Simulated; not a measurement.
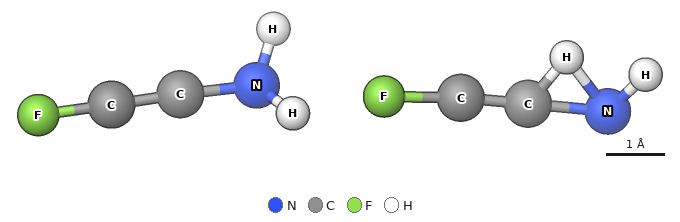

Two geometries of C$_{2}$H$_{2}$FN, drawn at one scale. One is the start of a relaxation, the other its converged end. Style: ball-and-stick. Shown at a tilt.

These are results of RKS PBE-D4/def2-SVP, not measurements. Set-up: no spin polarisation; force threshold 0.02 eV/Å; at most 50 steps.

Q: Which one is relaxed?

A: The left one is the relaxed one. The run was meant to prepare an end point of a later path (hydrogen shift) calculation, from a guessed geometry; whether the relaxed structure still is that end point isn't judged here. The atom that moves furthest after the best rigid fit is an H atom (1.11 Å). Largest moves by element: H 1.11 Å, N 0.50 Å, F 0.34 Å, C 0.25 Å. Among the contacts that change: C–H 1.090 → 2.010 Å, H–N 1.304 → 1.025 Å, C–F 1.371 → 1.296 Å, C–N 1.412 → 1.360 Å. Bonds break: C–H (1.09 → 2.01 Å). Bond angles that change, for instance: C–N–H 47.1° → 114.1°, H–N–H 71.9° → 110.4°, C–C–F 174.2° → 179.3°. After 10 geometry steps the energy has fallen by 93.1 kcal/mol. Largest force component: 8.7 eV/Å at the start, 0.017 eV/Å at the end. The run took 28 s on 1 thread of Arm Neoverse N1 (shared host), peak memory 0.12 GiB.
